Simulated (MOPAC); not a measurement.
# [CH5B4]− ([closo-2-CB4 (H on C)]-): PM7

What is the electrostatic solvation energy at fixed shape (COSMO, hexane) of [CH5B4]− ([closo-2-CB4 (H on C)]-) at PM7? 

The results are computed with MOPAC 23.2.5.

3 further runs of the same task are left out: 1 that didn't finish, 2 set aside as unsound or not needed.

## 1. The system as given

[CH5B4]−: 10 atoms, total charge -1, spin state singlet. The coordinates come from a GFN2-xTB relaxation.

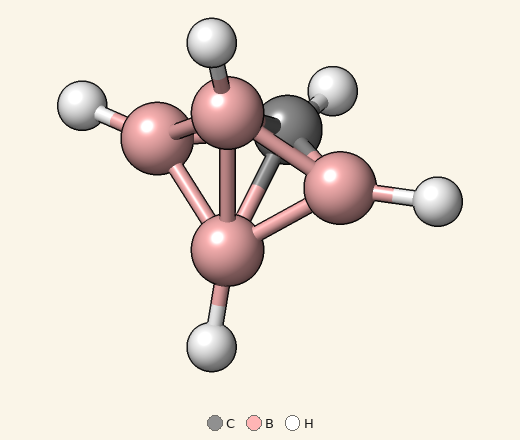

Viewed from a chosen angle; carbon grey, boron pink, hydrogen white.

## 2. Energy and forces at PM7

mol.xyz

```xyz
10

C      0.102400     0.552160     0.668360
B      0.660380    -0.860170    -0.155600
B      0.744650     0.660540    -0.749900
B     -0.761000    -0.749600     0.642940
B     -0.799510     0.120710    -0.740340
H      0.229900     1.242320     1.507030
H      1.508120    -1.700450    -0.092880
H      1.487400     1.496250    -1.197170
H     -1.436970    -1.240710     1.509830
H     -1.735360     0.478950    -1.392260
```

ch5b4.mop

```
PM7 GRADIENTS CHARGE=-1 CAMP-KING ITRY=60 DAMP=1.0 PL 1SCF AUX(PRECISION=6) T=10M THREADS=1
mol.xyz

C    0.000000  1    0.000000  1    0.000000  1     0   0   0
B    1.727694  1    0.000000  1    0.000000  1     1   0   0
B    1.560671  1   59.367308  1    0.000000  1     1   2   0
B    1.562269  1   59.307865  1  135.814369  1     1   2   3
B    1.634743  1   65.365973  1  282.824015  1     4   1   2
H    1.093592  1  147.563462  1  247.707034  1     1   2   3
H    1.195269  1  141.143221  1  111.907733  1     2   1   3
H    1.204217  1  129.757835  1  218.615817  1     3   1   2
H    1.204003  1  129.676104  1  141.384522  1     4   1   2
H    1.195471  1  129.748444  1  229.018680  1     5   4   1
```

Command:

```sh
$ obabel mol.xyz -omopin -xk "PM7 GRADIENTS CHARGE=-1 CAMP-KING ITRY=60 DAMP=1.0 PL 1SCF AUX(PRECISION=6) T=10M THREADS=1" -O ch5b4.mop
$ mopac ch5b4.mop
```

ch5b4.out:

```text
MOPAC v23.2.5
PM7 CALCULATION RESULTS
[...]
           Empirical Formula: C H5 B4  =    10 atoms
      MOLECULAR POINT GROUP   :   C2v
[...]
     SCF FIELD WAS ACHIEVED
[...]
          FINAL HEAT OF FORMATION =         -8.40938 KCAL/MOL =     -35.18484 KJ/MOL
          COSMO AREA              =        110.30 SQUARE ANGSTROMS
          COSMO VOLUME            =         99.05 CUBIC ANGSTROMS
          GRADIENT NORM           =         58.46441          =       18.48807 PER ATOM
          IONIZATION POTENTIAL    =          5.047731 EV
          HOMO LUMO ENERGIES (EV) =         -5.048  3.140
          NO. OF FILLED LEVELS    =         11
          MOLECULAR WEIGHT        =         60.2905         POINT GROUP:  C2v
[...]
                             CARTESIAN COORDINATES
   1    C        0.000000000     0.000000000     0.000000000
   2    B        1.727694000     0.000000000     0.000000000
   3    B        0.795212530     1.342881604     0.000000000
   4    B        0.797420969    -0.963354089    -0.936350964
   5    B        0.733239894     0.587400229    -1.449601890
   6    H       -0.922976395    -0.222508926     0.542722594
   7    H        2.658469848    -0.279791048     0.695730747
   8    H        0.565237847     2.374118748     0.577754430
   9    H        0.567142321    -2.105468107    -1.239946975
  10    H        0.449056131     1.025529002    -2.524977953
           Empirical Formula: C H5 B4  =    10 atoms
[...]
              NET ATOMIC CHARGES AND DIPOLE CONTRIBUTIONS
  ATOM NO.   TYPE          CHARGE      No. of ELECS.   s-Pop       p-Pop
    1          C          -0.150733        4.1507     1.06529     3.08545
    2          B          -0.341669        3.3417     0.57830     2.76337
    3          B          -0.307938        3.3079     0.60479     2.70315
    4          B          -0.308443        3.3084     0.60484     2.70360
    5          B          -0.341746        3.3417     0.57820     2.76355
    6          H           0.162147        0.8379     0.83785
    7          H           0.079953        0.9200     0.92005
    8          H           0.064329        0.9357     0.93567
    9          H           0.064267        0.9357     0.93573
   10          H           0.079833        0.9202     0.92017
 DIPOLE           X         Y         Z       TOTAL
 POINT-CHG.    -1.815    -0.431     1.073     2.152
 HYBRID        -0.253    -0.059     0.148     0.299
 SUM           -2.068    -0.490     1.221     2.451
[...]
 * JOB ENDED NORMALLY *
[...]
```

Wall time 0.06 s (1 thread of Intel Xeon 6975P-C (Granite Rapids), shared host).

## 3. The energy at PM7 (COSMO hexane)

mol.xyz is that of step 2.

run.py

```python
from ase.calculators.mopac import MOPAC
from ase.io import read

atoms = read("mol.xyz")
mopac = MOPAC(label="job", method="PM7", task="1SCF GRADIENTS EPS=1.88 AUX(PRECISION=9) THREADS=1", charge=-1)
atoms.calc = mopac
epot = atoms.get_potential_energy()
print("E =", round(epot, 6), "eV")
print("forces (eV/A):")
for sym, f in zip(atoms.get_chemical_symbols(), atoms.get_forces()):
    print(f"{sym:2s} {f[0]:10.5f} {f[1]:10.5f} {f[2]:10.5f}")
print("heat of formation (kcal/mol): %.4f" % (mopac.get_final_heat_of_formation() / 0.0433641153))
```

Command:

```sh
$ export ASE_MOPAC_COMMAND="mopac PREFIX.mop > /dev/null 2>&1"
$ python run.py
```

The program printed:

```text
E = -1.36978 eV
forces (eV/A):
C     0.20411    1.12499    1.38093
B     0.69927   -0.80211   -0.06410
B     0.82847    0.99679   -0.42000
B    -0.73176   -0.46523    1.04410
B    -0.79878    0.20735   -0.66349
H    -0.04516   -0.24838   -0.30486
H    -0.31392    0.10417   -0.22700
H    -0.34562   -0.57698   -0.11586
H     0.22194   -0.04925   -0.64095
H     0.28145   -0.29134    0.01123
heat of formation (kcal/mol): -31.5879
```

The calculator wrote job.mop:

```
PM7 1SCF GRADIENTS EPS=1.88 AUX(PRECISION=9) THREADS=1 DISP RELSCF=0.0001 CHARGE=-1 
Title: ASE calculation

 C  0.1024 1 0.55216 1 0.66836 1
 B  0.66038 1 -0.86017 1 -0.1556 1
 B  0.74465 1 0.66054 1 -0.7499 1
 B  -0.761 1 -0.7496 1 0.64294 1
 B  -0.79951 1 0.12071 1 -0.74034 1
 H  0.2299 1 1.24232 1 1.50703 1
 H  1.50812 1 -1.70045 1 -0.09288 1
 H  1.4874 1 1.49625 1 -1.19717 1
 H  -1.43697 1 -1.24071 1 1.50983 1
 H  -1.73536 1 0.47895 1 -1.39226 1
```

Run time: 0.56 s. Hardware: 1 thread of Intel Xeon 6975P-C (Granite Rapids), shared host.

## 4. Outcome

Level: PM7.

```
                                                quantity           value
                                  gas phase: HOMO energy        -5.05 eV
                                  gas phase: LUMO energy         3.14 eV
                                gas phase: HOMO–LUMO gap         8.19 eV
                            gas phase: heat of formation   -8.4 kcal/mol
                             COSMO, hexane: total energy    -15.36098 Eh
                              COSMO, hexane: HOMO energy        -7.01 eV
                              COSMO, hexane: LUMO energy         1.19 eV
                            COSMO, hexane: HOMO–LUMO gap         8.20 eV
                        COSMO, hexane: dispersion energy    -1.43 kJ/mol
COSMO, hexane: heat of formation at this unrelaxed shape  -31.6 kcal/mol
                 COSMO, hexane: largest force on an atom      1.793 eV/Å
        energy change from gas to solvent at fixed shape       -1.005 eV
```

What this shows: The solvent model (COSMO, hexane) lowers the energy by 1.01 eV (−23 kcal/mol) at the same shape. It holds the electrostatic part alone, without cavity or dispersion terms. The largest force (COSMO, hexane) is 1.79 eV/Å: the shape isn't a stationary point for this species at this level.
